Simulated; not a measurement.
Geometry relaxation of AlSiH₅OF₂ (part 2 of 2)

AlSiH₅OF₂; RKS r2SCAN-D4/def2-SVP. The input holds or restrains some coordinates. It belongs to a series of runs on one base structure; here: pulled along the bonds that form and break, towards end B.

Geometry of the input (Å):
```
Al 0.0000  0.0000  0.0000
O  0.0000  0.0000  2.1300
Si -1.3147  -0.4067  3.0936
H  -2.2390  -1.2403  2.3304
H  -0.8506  -1.1432  4.2657
H  -1.9987  0.8095  3.5233
F  1.4635  0.0000  -0.8450
F  -1.4635  0.0000  -0.8450
H  0.0834  1.7631  0.5865
H  0.0646  1.3656  1.5323
```

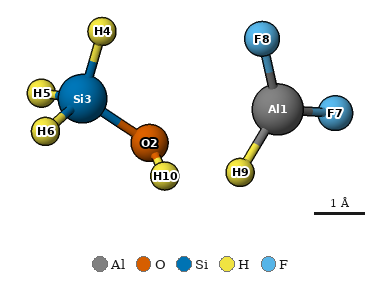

*The geometry at step 7 of the log (ball-and-stick view, seen at a tilt; atoms are numbered from 1 in the order of the input).*

**Trajectory as extended XYZ, continued**
```
10
Properties=species:S:1:pos:R:3:forces:R:3 step=4 energy=-22025.72570
Al    0.0095    0.3062   -0.3840    0.2333   1.4258   0.4604
O     0.0581    0.1878    2.4400    0.6625  -0.4032  -1.4073
Si   -1.3359   -0.3923    3.1356   -0.1301   0.1989   0.4927
H    -2.2345   -1.2458    2.3107    0.1383   0.0022  -0.2705
H    -0.8507   -1.1634    4.2864   -0.0563  -0.2815   0.2927
H    -2.0344    0.8289    3.5413   -0.5987   0.2666   0.2794
F     1.5306   -0.0743   -0.8966   -0.0482  -0.7713  -0.2145
F    -1.5213   -0.0658   -0.8808    0.0565  -0.6726  -0.0483
H     0.0718    1.7386    0.2683   -0.1508   0.0464   0.1996
H     0.0517    1.0280    1.9509   -0.1065   0.1887   0.2158
10
Properties=species:S:1:pos:R:3:forces:R:3 step=5 energy=-22025.93497
Al    0.0238    0.4446   -0.5195   -0.1062   0.2225   0.8887
O     0.0684    0.1500    2.4240    0.2518   0.5330  -1.1929
Si   -1.3346   -0.3797    3.1670    0.0087   0.0326  -0.0091
H    -2.2113   -1.2293    2.3001    0.1230   0.0816  -0.0596
H    -0.8657   -1.1887    4.3103   -0.0949  -0.0922   0.2079
H    -2.0819    0.8325    3.5716   -0.2628   0.0826   0.2002
F     1.5160   -0.1630   -0.8931   -0.2084  -0.2787  -0.2944
F    -1.4969   -0.1450   -0.8517    0.4362  -0.1491  -0.1343
H     0.0600    1.7943    0.2798   -0.0695   0.1873  -0.1601
H     0.0673    1.0323    1.9833   -0.0779  -0.6197   0.5536
10
Properties=species:S:1:pos:R:3:forces:R:3 step=6 energy=-22026.02234
Al    0.0528    0.4486   -0.5089    0.3594  -0.0540   0.2661
O     0.0710    0.1416    2.4421    0.0732   0.9129  -1.0226
Si   -1.3329   -0.3597    3.2148   -0.2076  -0.1573   0.0016
H    -2.1708   -1.1976    2.2991    0.0576   0.0572   0.0279
H    -0.9183   -1.1845    4.3788   -0.0080   0.0153   0.0283
H    -2.1458    0.8147    3.6525    0.0478   0.0135   0.0225
F     1.4899   -0.1721   -1.0847   -0.4395   0.0445   0.1155
F    -1.4203   -0.1683   -0.9473    0.0978  -0.1283   0.0032
H     0.0631    1.7867    0.3057    0.0121   0.1281  -0.0705
H     0.0563    1.0387    2.0197    0.0072  -0.8319   0.6280
10
Properties=species:S:1:pos:R:3:forces:R:3 step=7 energy=-22026.03898
Al    0.0520    0.4481   -0.5348    0.0187  -0.0593   0.5999
O     0.0591    0.1659    2.4161    0.0056   0.3546  -0.5393
Si   -1.3395   -0.3499    3.2005    0.0128  -0.0078  -0.0389
H    -2.1881   -1.1542    2.2726    0.0277   0.0144  -0.0101
H    -0.9218   -1.2028    4.3435   -0.0190  -0.0013   0.0301
H    -2.1303    0.8239    3.6770    0.0264   0.0113   0.0253
F     1.4723   -0.1613   -1.1283   -0.0413  -0.0076  -0.0304
F    -1.3875   -0.2487   -0.9628    0.0152  -0.0480  -0.0313
H     0.0283    1.7287    0.3662    0.0254   0.2477  -0.2979
H     0.1004    1.0982    2.1217   -0.0715  -0.5041   0.2926
10
Properties=species:S:1:pos:R:3:forces:R:3 step=8 energy=-22026.04069
Al    0.0633    0.4922   -0.5327    0.2641  -0.4108   0.5274
O     0.0560    0.1364    2.4045    0.0535   0.8196  -0.7648
Si   -1.3392   -0.3587    3.2050   -0.1226  -0.1073  -0.0815
H    -2.1817   -1.1720    2.2778   -0.0037   0.0152   0.0436
H    -0.9324   -1.1975    4.3639    0.0228   0.0218  -0.0079
H    -2.1374    0.8155    3.6746    0.0708   0.0123  -0.0093
F     1.4712   -0.1812   -1.1109   -0.2611   0.1761   0.0387
F    -1.3804   -0.2404   -0.8752   -0.0271   0.0049  -0.0684
H     0.0601    1.7996    0.3255    0.0359   0.2381  -0.2096
H     0.0653    1.0541    2.0393   -0.0325  -0.7700   0.5319
10
Properties=species:S:1:pos:R:3:forces:R:3 step=9 energy=-22026.04498
Al    0.1255    0.4744   -0.5495   -0.0521  -0.1860   0.5262
O    -0.0146    0.1971    2.3966   -0.1092   0.6602  -0.7369
Si   -1.3618   -0.3709    3.2367    0.0278  -0.0451  -0.0609
H    -2.2284   -1.1912    2.3404   -0.0017   0.0045   0.0139
H    -0.8575   -1.2154    4.3517   -0.0133   0.0058  -0.0020
H    -2.1607    0.7743    3.7662    0.0189   0.0130   0.0147
F     1.4884   -0.2166   -1.1836   -0.0021   0.0003  -0.0289
F    -1.3533   -0.1915   -0.8922    0.0477   0.0172  -0.0088
H     0.1957    1.7876    0.2980    0.0066   0.2129  -0.2075
H    -0.0884    1.1002    2.0076    0.0774  -0.6827   0.4900
10
Properties=species:S:1:pos:R:3:forces:R:3 step=10 energy=-22026.04954
Al    0.1142    0.4563   -0.5325   -0.0501  -0.1596   0.4533
O     0.0003    0.2015    2.4162    0.0748   0.6264  -0.8304
Si   -1.3641   -0.3628    3.2268   -0.0143   0.0995  -0.0562
H    -2.2570   -1.1229    2.3021    0.0244   0.0160   0.0103
H    -0.8949   -1.2603    4.3151    0.0154   0.0033  -0.0197
H    -2.1214    0.7923    3.7965   -0.0095  -0.0176   0.0182
F     1.5009   -0.1673   -1.1850    0.0166   0.0069   0.0097
F    -1.3274   -0.2843   -0.8729   -0.0024  -0.0095   0.0042
H     0.1116    1.7896    0.2855    0.0316   0.1933  -0.1641
H    -0.0173    1.1059    2.0200   -0.0864  -0.7588   0.5748
```

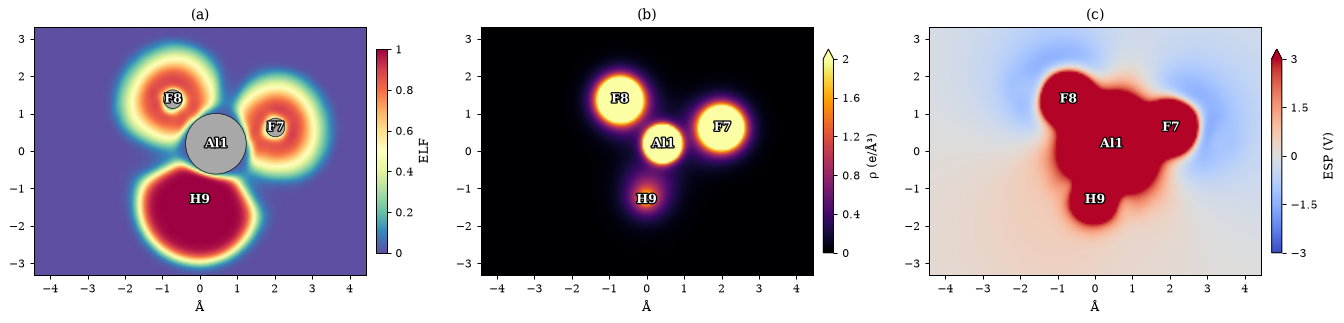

*(a) electron localisation function; (b) total electron density; (c) electrostatic potential on the plane of atoms F8, Al1 and H9. Grey discs, where drawn, cover atomic cores.*

Atoms in the plane: Al, F and H. Al–H (1.56 Å): ρ at the midpoint is about 0.56 e/Å³; the ELF climbs to about 1 towards the hydrogen, as it does in any bond to H.

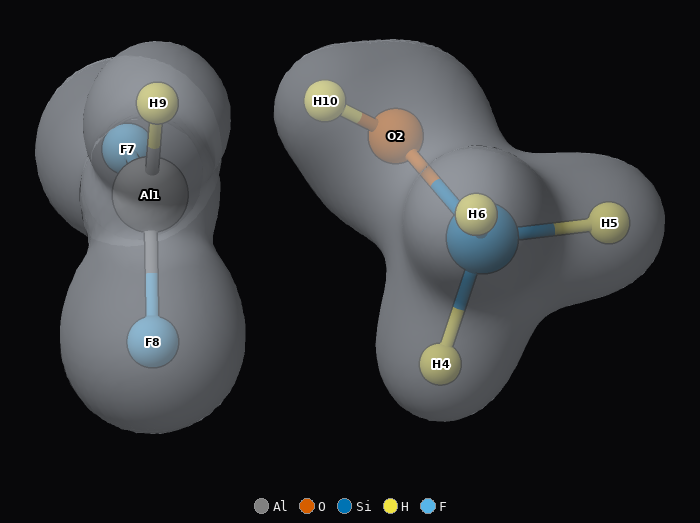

*Isosurface of the electron density at 0.2 e/Å³ (grey), seen at a tilt.*

At this value the surface falls into two separate pieces. It is pinched off along the Al···H (2.64 Å) contacts. On the grid the lowest density along these lines, outside the cores, is 0.11 e/Å³ (Al···H, 2.64 Å), 0.68 e/Å³ (Al–F, 1.65 Å), 0.85 e/Å³ (Si–O, 1.68 Å) and 2.2 e/Å³ (O–H, 0.99 Å).

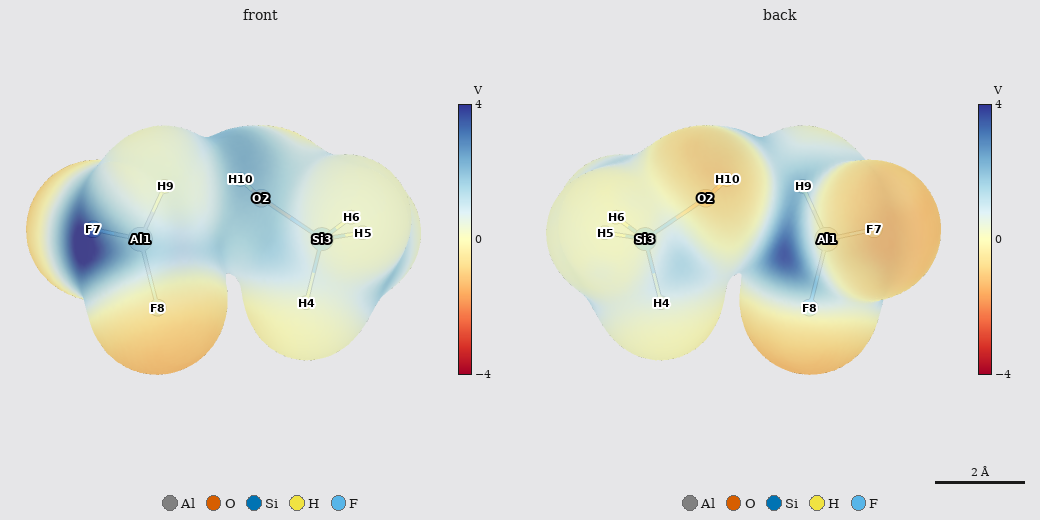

*The molecular electrostatic potential painted on the density surface at 0.002 e/bohr³, seen face on and from behind; the colour scale runs from red (negative) to blue (positive).*

**Key numbers**

| quantity | value |
| --- | --- |
| outcome | converged under the restraints of the input |
| total energy | −22026.0496 eV |
| mean-field energy | −22026.0059 eV |
| largest force (length of the vector) at the end, held atoms and coordinates included | 1.043 eV/Å |
| hardware | 4 threads of Arm Neoverse V2, 24 GiB of memory available, shared host |
| wall time | 21 s (CPU time 78 s) |
| peak memory | 0.18 GiB |
